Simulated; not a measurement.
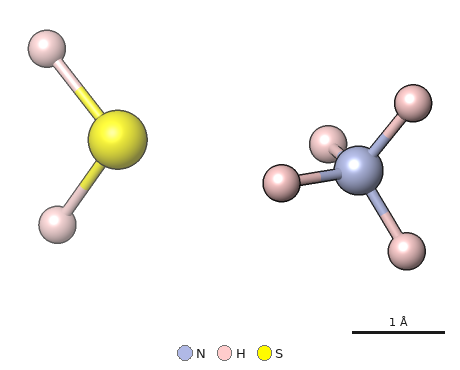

Starting structure of NH₆S (charge +1). The picture is a ball-and-stick view, seen at a tilt.

The run prepares the start of a later molecular dynamics calculation, from a guessed geometry.

All numbers below come from an electronic-structure code, RKS B3LYP-D4/def2-SVP.

Input
```yaml
crystal:
  periodic: [false, false, false]
  atoms:
    - { symbol: "N", position_ang: [-0.2289, -0.2589, -1.3547] }
    - { symbol: H, position_ang: [0.6772, -0.6417, -1.0496] }
    - { symbol: H, position_ang: [-0.0961, 0.3614, -2.1621] }
    - { symbol: H, position_ang: [-0.6143, 0.274, -0.553] }
    - { symbol: H, position_ang: [-0.8625, -1.0265, -1.604] }
    - { symbol: S, position_ang: [0.3271, 0.3412, 1.6543] }
    - { symbol: H, position_ang: [-0.0162, -0.3856, 2.7007] }
    - { symbol: H, position_ang: [0.8137, 1.3361, 2.3684] }
total_charge: 1
basis:
  gaussian: { orbitals: def2-SVP }
hamiltonian:
  xc: b3lyp
  dispersion: d4
relax:
  f_tol: 0.02
  max_steps: 40
scf:
  lower_state_search: "off"
```

Command:
```bash
dft run input.yaml --threads 1 --pin off --max-ram 2048MiB --backend cpu --events-out ev --progress --plain --runs-dir out
```

Q: Predict the outcome.

A: The largest move after the best rigid fit is that of H4, 0.84 Å. By element the largest moves are H 0.84 Å, S 0.45 Å, N 0.12 Å. Some distances before and after: N1–H4 1.037 → 1.074 Å, S6–H7 1.319 → 1.355 Å. Bond angles that change, for instance: H2–N1–H4 106.8° → 109.2°. After 8 accepted moves (9 points after the start) the energy has fallen by 27.7 kJ/mol. Largest force component: 0.98 eV/Å at the start, 0.0066 eV/Å at the end. The line search rejected the trial step at point 2 of the run, counted from 0. Cost: 19 s on 1 thread of Arm Neoverse N1, with other jobs on the host, peak memory 0.1 GiB.

History of the run:

| step | E − E(0), kJ/mol | largest force component, eV/Å | note |
| --- | --- | --- | --- |
| 0 | 0.00 | 0.9836 |  |
| 1 | -6.69 | 0.5390 |  |
| 2 | -5.31 | 1.5636 | rejected |
| 3 | -9.25 | 0.6559 |  |
| 4 | -12.90 | 0.3212 |  |
| 5 | -17.34 | 0.3611 |  |
| 6 | -21.79 | 0.6027 |  |
| 7 | -26.99 | 0.1037 |  |
| 8 | -27.65 | 0.0258 |  |
| 9 | -27.66 | 0.0066 |  |

The structure at the end:

```xyz
8

N    -0.1488   -0.2819   -1.2661
H     0.6361   -0.7929   -1.6933
H    -0.2813    0.6099   -1.7623
H     0.0706   -0.0973   -0.2312
H    -1.0051   -0.8465   -1.3496
S     0.7108    0.1730    1.8202
H    -0.3947   -0.2468    2.4814
H     0.4124    1.4822    2.0010
```

After the run, drawn alike:

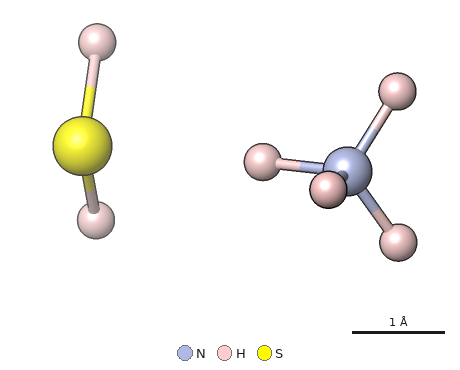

Limits of the set-up: the start holds two separate molecules, 2.4 Å apart at their closest, whose relative position is a soft coordinate.
